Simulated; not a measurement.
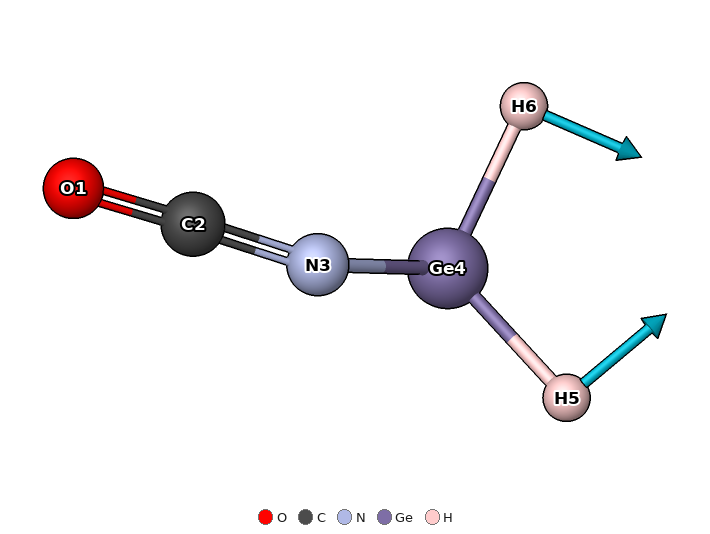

The arrows show one normal mode. Charge 0, doublet. Harmonic vibrations computed with UKS PBE0-D4/def2-TZVP at a stationary point of the same level.

**Describe the motion.**

Mostly H–Ge–H bending.

**At what wavenumber does it lie?**

836 cm⁻¹; it is mode 8 of 12 counted from the lowest.

The PBE0-D4/def2-TZVP vibrational analysis behind this (6 atoms in its input) took 65 s on 4 threads of Arm Neoverse V1. The host was shared with other jobs. The program was a development build.
